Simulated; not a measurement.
C$_{18}$O: molecular dynamics (part 1 of 5)

The run: molecular dynamics of C$_{18}$O (slab, 19 atoms in the cell). Method and program: DFT PBE, scalar-relativistic, plane waves, PAW, spin-polarised.

It belongs to a series of runs on one base structure; here: dynamics from the last frame of the run before. Figures and captions count atoms from 1; the log counts them from 0 in places.

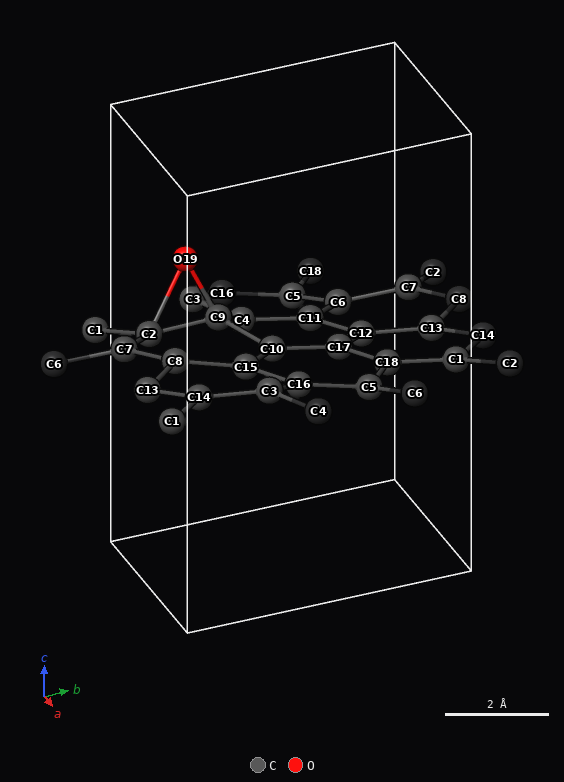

Figure 1. The starting structure (ball-and-stick view of the cell of the calculation, with the vacuum cut short, seen slightly off an axis; neighbours outside the cell are drawn fainter; atoms are numbered from 1 in the order of the input). Near neighbours in the crystal (not all of them lie inside the picture): C has 3 C at 1.33 to 1.54 Å; C has 3 C at 1.41 to 1.54 Å and 1 O at 1.36 to 1.62 Å; O has 2 C at 1.36 to 1.62 Å.

## Input
```yaml
accuracy: low
crystal:
  lattice:
    - [7.398, 0.0, 0.0]
    - [-3.699, 6.406856, 0.0]
    - [0.0, 0.0, 11.0]
  atoms:
    - { symbol: C, position: [-0.04567858, -0.04143081, 0.08333136] }
    - { symbol: C, position: [0.19051761, 0.084654, 0.10109857] }
    - { symbol: C, position: [-0.03750994, 0.29909399, 0.10223535] }
    - { symbol: C, position: [0.17756745, 0.41351715, 0.08771723] }
    - { symbol: C, position: [-0.03270825, 0.64945788, 0.06998305] }
    - { symbol: C, position: [0.18473631, 0.75069161, 0.08326799] }
    - { symbol: C, position: [0.2972449, -0.03137809, 0.10428053] }
    - { symbol: C, position: [0.52374557, 0.08593975, 0.10724854] }
    - { symbol: C, position: [0.28832688, 0.30144504, 0.12315422] }
    - { symbol: C, position: [0.52238716, 0.42864962, 0.09092508] }
    - { symbol: C, position: [0.28362813, 0.62693152, 0.08438667] }
    - { symbol: C, position: [0.51673802, 0.74368988, 0.08197375] }
    - { symbol: C, position: [0.62920337, -0.03978206, 0.08633516] }
    - { symbol: C, position: [0.8532019, 0.08110867, 0.09652305] }
    - { symbol: C, position: [0.63253609, 0.30549317, 0.09036043] }
    - { symbol: C, position: [0.86867262, 0.42774444, 0.083674] }
    - { symbol: C, position: [0.62359215, 0.63662678, 0.08762681] }
    - { symbol: C, position: [0.84852661, 0.74505723, 0.08447732] }
    - { symbol: O, position: [0.22837498, 0.20126346, 0.23144602], spin: 1.0 }
magnetization:
  spin_polarized: true
basis:
  ecutwfc: 420.0
kpoints:
  mp_grid: { grid: [2, 2, 1] }
hamiltonian:
  xc: pbe
scf:
  occupations: { method: fermi_dirac, width: 0.02 }
  lower_state_search: "off"
md:
  timestep: 1
  n_steps: 70
  ensemble: nvt_nose_hoover
  temperature: 1800.0
  initial_velocities: maxwell_boltzmann
  seed: 417802
  nose_hoover: { tau: 200.0, chain_length: 1 }
```

Command:
```bash
dft run input.yaml --threads 1 --pin off --max-ram 3072MiB --backend cpu --events-out ev --progress --plain --runs-dir out
```

## What the program printed
```
Warning: md: disabling space-group detection — thermal motion breaks the input geometry's symmetry, so no spatial operation reduces the k-mesh or symmetrises the density; time reversal is kept, so that k and −k are solved as one point where they differ and the mesh holds both, and exact exchange and, on two spinor components, a DFT+U term hold to it where the run has them: on two components no moment then forms, and a state that bears one, which a typed moment (crystal.atoms[].spin; refused beside efield: under a hybrid functional) reaches, can lie lower, under hf by electronvolts; crystal.symmetry.detect: false (a key that needs symmetry detection or time reversal refuses this as the deck is read) with time_reversal: false beside it drops time reversal too
Engine: dft, aarch64-unknown-linux-gnu
Pseudopotentials: kind: paw
Pseudopotential: C, paw, valence charge 4, recommended cutoff 420 eV (normal), C.paw
Pseudopotential: O, paw, valence charge 6, recommended cutoff 420 eV (normal), O.paw
Functional definition: PBE
  parameter kappa = 0.804
  parameter beta = 0.06672455060314922
  exchange = pbe_x(kappa = kappa, mu = beta*pi^2/3)
  correlation = pbe_c(beta = beta)
Crystal: 19 atoms, lattice volume = 521.377 Å³
Basis set: ecut = 420 eV, 10225 PW (Γ), exchange–correlation on 100×100×150 points (8 copies of the dense FFT grid, shifted against one another)
Bands: 59, of which v1, the nominal top of the filled ones, is band 39 counted from 1 (38 counted from 0)
Symmetry: 1 space group operations
k-points: 4
Non-local potential: C, projectors of the file, l = 0: 2, l = 1: 2, l = 2: 1
Non-local potential: O, projectors of the file, l = 0: 2, l = 1: 2, l = 2: 1
PAW form: soft (Blöchl's): semilocal exchange-correlation on the pseudo side does not see the compensation charge
PAW one-centre angular grid: C, 110 points (default); XC on 64 Gauss nodes
PAW one-centre angular grid: O, 110 points (default); XC on 64 Gauss nodes
Initial density: superposition of atomic densities (neutral atoms: chi_scale 0, normalization atom)
Starting moments: Σ|m| = 1 μB on 1 of 19 sites
Initial wavefunctions: pseudopotential atomic-orbital guess
Functional: x = pbe(κ = 0.804, μ = 0.2195149727645171), c = pbe(β = 0.06672455060314922)
SCF iter   1: F=—  HF=-5087.925065 eV  |F-HF|=—  |Δ(HF+E_count)|=         —  Δρ=4.05e-2 (↑3.68e-2 ↓4.05e-2)  dr2=2.50e1  dr2_m=5.90e-1  M=0.000 μB ∫|m|=0.343 μB  β_m=0.30  ethr=3.10e-3  ⟨swp⟩=8.2  Hψ=2577  notcnv=0  defer=47
preconditioner: auto → Resta (q_TF=auto, 1.988 Å⁻¹)  ε∞=1.8  [insulator: Δε(μ)=0.440 eV  Ē_g=15.836 eV  σ=0.020 eV  W_gap=1.00  n_scr=72 (ndim 8)  ℏωp=14.3 eV  f_vac=0.608  D(μ)=0.00/eV (n_scr^D=0)  ε∞_Penn≈1.8  vacuum switching on, ρ_ref=1.8e-2 e/Å³]
spin=Collinear: Resta preconditioning applied to the charge; magnetization (m = ρ↑ − ρ↓) channel mixes plain (no charge-response kernel on spin).
SCF iter   2: F=—  HF=-5082.093633 eV  |F-HF|=—  |Δ(HF+E_count)|=    5.83e0  Δρ=2.59e-2 (↑2.47e-2 ↓2.59e-2)  dr2=1.01e1  dr2_m=3.32e-1  M=0.000 μB ∫|m|=0.290 μB  β_m=0.30  ethr=3.10e-3  ⟨swp⟩=2.2  Hψ=905  notcnv=0  defer=109
SCF iter   3: F=—  HF=-5078.345133 eV  |F-HF|=—  |Δ(HF+E_count)|=    3.75e0  Δρ=7.80e-3 (↑7.57e-3 ↓7.80e-3)  dr2=2.06e-1  dr2_m=1.91e-1  M=0.001 μB ∫|m|=0.237 μB  β_m=0.30  ethr=3.10e-3  ⟨swp⟩=5.4  Hψ=942  notcnv=0  defer=109
SCF iter   4: F=—  HF=-5078.371117 eV  |F-HF|=—  |Δ(HF+E_count)|=   2.60e-2  Δρ=5.89e-3 (↑5.89e-3 ↓5.07e-3)  dr2=5.93e-2  dr2_m=1.10e-1  M=0.000 μB ∫|m|=0.203 μB  β_m=0.30  ethr=2.64e-4  ⟨swp⟩=2.8  Hψ=795  notcnv=0  defer=112
SCF iter   5: F=—  HF=-5078.399246 eV  |F-HF|=—  |Δ(HF+E_count)|=   2.81e-2  Δρ=3.80e-3 (↑3.80e-3 ↓3.77e-3)  dr2=9.17e-3  dr2_m=6.41e-2  M=0.000 μB ∫|m|=0.176 μB  β_m=0.30  ethr=7.60e-5  ⟨swp⟩=2.6  Hψ=685  notcnv=0  defer=112
SCF iter   6: F=—  HF=-5078.414354 eV  |F-HF|=—  |Δ(HF+E_count)|=   1.51e-2  Δρ=2.84e-3 (↑2.84e-3 ↓2.81e-3)  dr2=1.02e-3  dr2_m=3.77e-2  M=0.000 μB ∫|m|=0.153 μB  β_m=0.30  ethr=1.18e-5  ⟨swp⟩=2.0  Hψ=696  notcnv=0  defer=112
SCF iter   7: F=—  HF=-5078.421919 eV  |F-HF|=—  |Δ(HF+E_count)|=   7.56e-3  Δρ=2.19e-3 (↑2.15e-3 ↓2.19e-3)  dr2=1.35e-4  dr2_m=2.25e-2  M=0.000 μB ∫|m|=0.134 μB  β_m=0.30  ethr=1.30e-6  ⟨swp⟩=2.0  Hψ=698  notcnv=0  defer=112
Mixer restart at iter 7: flushing history
spin-set hold released at iteration 7 (site moments contracting): the magnetisation degrees of freedom join the quasi-Newton model from the next iteration; the mixer history was flushed
SCF iter   8: F=—  HF=-5078.426162 eV  |F-HF|=—  |Δ(HF+E_count)|=   4.24e-3  Δρ=1.69e-3 (↑1.67e-3 ↓1.69e-3)  dr2=6.32e-5  dr2_m=1.35e-2  M=0.000 μB ∫|m|=0.119 μB  β_m=0.63  ethr=1.73e-7  ⟨swp⟩=3.0  Hψ=755  notcnv=0  defer=112
SCF iter   9: F=—  HF=-5078.432493 eV  |F-HF|=—  |Δ(HF+E_count)|=   6.33e-3  Δρ=1.90e-4 (↑1.55e-4 ↓1.90e-4)  dr2=2.41e-5  dr2_m=1.40e-4  M=0.000 μB ∫|m|=0.056 μB  β_m=0.82  ethr=8.10e-8  ⟨swp⟩=4.0  Hψ=1156  notcnv=0  defer=112
SCF iter  10: F=—  HF=-5078.432664 eV  |F-HF|=—  |Δ(HF+E_count)|=   1.70e-4  Δρ=1.20e-4 (↑1.20e-4 ↓6.03e-5)  dr2=1.43e-4  dr2_m=1.94e-5  M=0.000 μB ∫|m|=0.040 μB  β_m=0.75  ethr=3.09e-8  ⟨swp⟩=3.0  Hψ=942  notcnv=0  defer=112
SCF iter  11: F=—  HF=-5078.432662 eV  |F-HF|=—  |Δ(HF+E_count)|=   1.19e-6  Δρ=8.79e-5 (↑4.29e-5 ↓8.79e-5)  dr2=6.13e-5  dr2_m=1.12e-5  M=0.000 μB ∫|m|=0.034 μB  β_m=0.69  ethr=3.09e-8  ⟨swp⟩=3.0  Hψ=810  notcnv=0  defer=112
SCF iter  12: F=—  HF=-5078.432675 eV  |F-HF|=—  |Δ(HF+E_count)|=   1.23e-5  Δρ=3.87e-5 (↑3.79e-5 ↓3.87e-5)  dr2=1.47e-5  dr2_m=5.31e-6  M=0.000 μB ∫|m|=0.027 μB  β_m=0.67  ethr=3.09e-8  ⟨swp⟩=2.0  Hψ=673  notcnv=0  defer=112
SCF iter  13: F=—  HF=-5078.432679 eV  |F-HF|=—  |Δ(HF+E_count)|=   4.42e-6  Δρ=2.55e-5 (↑2.37e-5 ↓2.55e-5)  dr2=5.30e-7  dr2_m=2.80e-6  M=0.000 μB ∫|m|=0.021 μB  β_m=0.83  ethr=1.89e-8  ⟨swp⟩=2.0  Hψ=687  notcnv=0  defer=112
SCF iter  14: F=—  HF=-5078.432689 eV  |F-HF|=—  |Δ(HF+E_count)|=   1.02e-5  Δρ=1.70e-5 (↑1.26e-5 ↓1.70e-5)  dr2=4.03e-6  dr2_m=5.22e-7  M=-0.000 μB ∫|m|=0.009 μB  β_m=0.83  ethr=6.80e-10  ⟨swp⟩=3.0  Hψ=962  notcnv=0  defer=112
SCF iter  15: F=—  HF=-5078.432690 eV  |F-HF|=—  |Δ(HF+E_count)|=   8.34e-7  Δρ=5.41e-6 (↑5.41e-6 ↓4.43e-6)  dr2=5.14e-8  dr2_m=1.08e-7  M=-0.000 μB ∫|m|=0.003 μB  β_m=0.92  ethr=1.28e-10  ⟨swp⟩=2.9  Hψ=1893  notcnv=0
SCF iter  16: F=—  HF=-5078.432690 eV  |F-HF|=—  |Δ(HF+E_count)|=   3.81e-7  Δρ=3.60e-6 (↑2.44e-6 ↓3.60e-6)  dr2=2.58e-7  dr2_m=9.74e-9  M=-0.000 μB ∫|m|=0.001 μB  β_m=0.69  ethr=6.59e-11  ⟨swp⟩=5.0  Hψ=1535  notcnv=0
iter 17 did not close the SCF: its close was put off for a magnetic moment that had not settled (scf_convergence_deferred on its scf_iter line)
SCF iter  17: F=-5078.432690 eV  HF=-5078.432690 eV  |F-HF|=1.09e-9  |Δ(HF+E_count)|=   3.17e-8  Δρ=8.03e-7 (↑8.03e-7 ↓7.55e-7)  dr2=3.83e-9  dr2_m=2.29e-9  M=-0.000 μB ∫|m|=0.000 μB  β_m=0.72  ethr=6.59e-11  ⟨swp⟩=2.0  Hψ=1515  notcnv=0
iter 18 did not close the SCF: its close was put off for a magnetic moment that had not settled (scf_convergence_deferred on its scf_iter line)
SCF iter  18: F=-5078.432690 eV  HF=-5078.432690 eV  |F-HF|=1.81e-9  |Δ(HF+E_count)|=   3.23e-9  Δρ=4.26e-7 (↑4.22e-7 ↓4.26e-7)  dr2=2.58e-9  dr2_m=4.03e-10  M=0.000 μB ∫|m|=0.000 μB  β_m=0.63  ethr=4.92e-12  ⟨swp⟩=1.0  Hψ=1174  notcnv=0
iter 19 did not close the SCF: its close was put off for a magnetic moment that had not settled (scf_convergence_deferred on its scf_iter line)
SCF iter  19: F=-5078.432690 eV  HF=-5078.432690 eV  |F-HF|=2.91e-11  |Δ(HF+E_count)|=  1.37e-10  Δρ=1.55e-7 (↑1.55e-7 ↓1.45e-7)  dr2=7.64e-11  dr2_m=9.53e-11  M=0.000 μB ∫|m|=0.000 μB  β_m=0.73  ethr=3.31e-12  ⟨swp⟩=1.0  Hψ=1171  notcnv=0
SCF iter  20: F=-5078.432690 eV  HF=-5078.432690 eV  |F-HF|=8.64e-11  |Δ(HF+E_count)|=  1.25e-10  Δρ=8.09e-8 (↑7.42e-8 ↓8.09e-8)  dr2=1.18e-10  dr2_m=1.07e-11  M=0.000 μB ∫|m|=0.000 μB  ethr=1.00e-12  ⟨swp⟩=1.0  Hψ=1118  notcnv=0
WARN: the starting moments were not kept: the SCF closed with an absolute magnetisation of 7.5e-6 μB, where they sum to 1 μB in size (1 site). That is at most 0.1 of that sum. Measured as dr2_m measures the in/out step, that magnetisation stands 3.9e-12 eV from none, at or under the dr2_threshold of 1.0e-7 eV: it is no larger than a step whose dr2_m would equal this threshold. The system may hold no moment; this SCF shows only that its start led to no more than that. To try another start: raise the starting moments (crystal.atoms[].spin, magnetization.per_species, magnetization.initial_magnetization, or on a non-collinear deck that types none of these the spinor_matrix: blocks that start its atoms; where the total moment is fixed, keep their sum and leave initial_magnetization as it is; typed ones take the place of any that the run laid by itself, positive ones on a crystal's lanthanoids without a Hubbard term where scf.initial_density.shell_occupations: [] is typed) or, if the notice of its spin-set hold's release reads "site moments contracting" or "site moments show no strong build", lengthen the hold (scf.mixing.spin_hold: { on: { confirm: 4 } }). Each may lead to a state that holds a moment. A second SCF, from the converged charge density, with the starting moments and any scf.initial_density.shell_occupations laid on it anew, would have followed, and was not run: the deck does not ask for one (magnetization.retry_lost_moments is false, the default). To let it run, set magnetization.retry_lost_moments: true and run the deck again, where that key's refused combinations let it; where memory then withholds it, that run's warning says so.
SCF 1 converged in 20 iterations: F = -5078.432690 eV  dr2 = 1.18e-10
  greatest PAW one-centre occupation: 0.880 electrons in one spin orbital (limit 2), on the O atom at site 18 (counted from 0), in its partial waves of l = 0
md step     0: t =     0.00 fs  T =  1800.0 K  F+E_penalty+E_count = -5078.43269046 eV  E_kin = 4.188024 eV  conserved = -5074.24466649 eV  (20 SCF iters)
Initial density: handed on by an earlier stage of this run
Starting moments: Σ|m| = 1 μB on 1 of 19 sites; this step starts from the density that it was given
Initial wavefunctions: those handed on with the density
iter 1 solved again at ethr=8.58e-5 eV; its pass at ethr=3.10e-3 eV (dr2=6.69e-2 eV) is discarded
[...]
preconditioner: auto → Resta (q_TF=auto, 1.988 Å⁻¹)  ε∞=2.0  [insulator: Δε(μ)=0.337 eV  Ē_g=14.460 eV  σ=0.020 eV  W_gap=1.00  n_scr=72 (ndim 8)  ℏωp=14.4 eV  f_vac=0.644  D(μ)=0.01/eV (n_scr^D=0)  ε∞_Penn≈2.0  vacuum switching on, ρ_ref=1.5e-2 e/Å³]
spin=Collinear: Resta preconditioning applied to the charge; magnetization (m = ρ↑ − ρ↓) channel mixes plain (no charge-response kernel on spin).
the starting moments were not kept: the SCF closed with an absolute magnetisation of 8.6e-6 μB, where they sum to 1 μB in size (1 site). That is at most 0.1 of that sum. Measured as dr2_m measures the in/out step, that magnetisation stands 8.9e-12 eV from none, at or under the dr2_threshold of 1.0e-7 eV: it is no larger than a step whose dr2_m would equal this threshold.
md step     1: t =     1.00 fs  T =  1804.7 K  F+E_penalty+E_count = -5078.44272480 eV  E_kin = 4.199045 eV  conserved = -5074.24367944 eV  (11 SCF iters)
[... from here on the SCF iterations and repeated set-up lines of each step are left out, up to the last step ...]
md step     2: t =     2.00 fs  T =  1760.4 K  F+E_penalty+E_count = -5078.33652206 eV  E_kin = 4.095811 eV  conserved = -5074.24071058 eV  (11 SCF iters)
md step     3: t =     3.00 fs  T =  1685.6 K  F+E_penalty+E_count = -5078.15883051 eV  E_kin = 3.921948 eV  conserved = -5074.23688789 eV  (11 SCF iters)
md step     4: t =     4.00 fs  T =  1604.7 K  F+E_penalty+E_count = -5077.96742905 eV  E_kin = 3.733697 eV  conserved = -5074.23375405 eV  (11 SCF iters)
md step     5: t =     5.00 fs  T =  1537.4 K  F+E_penalty+E_count = -5077.80947034 eV  E_kin = 3.577007 eV  conserved = -5074.23252127 eV  (18 SCF iters)
md step     6: t =     6.00 fs  T =  1491.8 K  F+E_penalty+E_count = -5077.70356891 eV  E_kin = 3.470875 eV  conserved = -5074.23281080 eV  (19 SCF iters)
md step     7: t =     7.00 fs  T =  1465.6 K  F+E_penalty+E_count = -5077.64319229 eV  E_kin = 3.409941 eV  conserved = -5074.23345649 eV  (36 SCF iters)
md step     8: t =     8.00 fs  T =  1447.9 K  F+E_penalty+E_count = -5077.60533649 eV  E_kin = 3.368788 eV  conserved = -5074.23687176 eV  (18 SCF iters)
md step     9: t =     9.00 fs  T =  1421.0 K  F+E_penalty+E_count = -5077.54455267 eV  E_kin = 3.306214 eV  conserved = -5074.23881051 eV  (12 SCF iters)
md step    10: t =    10.00 fs  T =  1372.4 K  F+E_penalty+E_count = -5077.43066451 eV  E_kin = 3.193054 eV  conserved = -5074.23826165 eV  (12 SCF iters)
md step    11: t =    11.00 fs  T =  1303.2 K  F+E_penalty+E_count = -5077.26768798 eV  E_kin = 3.032102 eV  conserved = -5074.23644505 eV  (12 SCF iters)
md step    12: t =    12.00 fs  T =  1223.8 K  F+E_penalty+E_count = -5077.08068121 eV  E_kin = 2.847497 eV  conserved = -5074.23428114 eV  (11 SCF iters)
md step    13: t =    13.00 fs  T =  1147.8 K  F+E_penalty+E_count = -5076.90175084 eV  E_kin = 2.670605 eV  conserved = -5074.23250995 eV  (11 SCF iters)
md step    14: t =    14.00 fs  T =  1086.9 K  F+E_penalty+E_count = -5076.75864417 eV  E_kin = 2.528860 eV  conserved = -5074.23144729 eV  (11 SCF iters)
md step    15: t =    15.00 fs  T =  1048.8 K  F+E_penalty+E_count = -5076.66930725 eV  E_kin = 2.440309 eV  conserved = -5074.23099566 eV  (11 SCF iters)
md step    16: t =    16.00 fs  T =  1037.5 K  F+E_penalty+E_count = -5076.64250462 eV  E_kin = 2.413979 eV  conserved = -5074.23090129 eV  (10 SCF iters)
```

Run time: the PBE dynamics run behind this (19 atoms in its input) took 27 min (wall time) on one thread of Arm Neoverse V1, with a peak memory of 0.86 GiB. The host was shared, so the time is rough. The program was a development build.
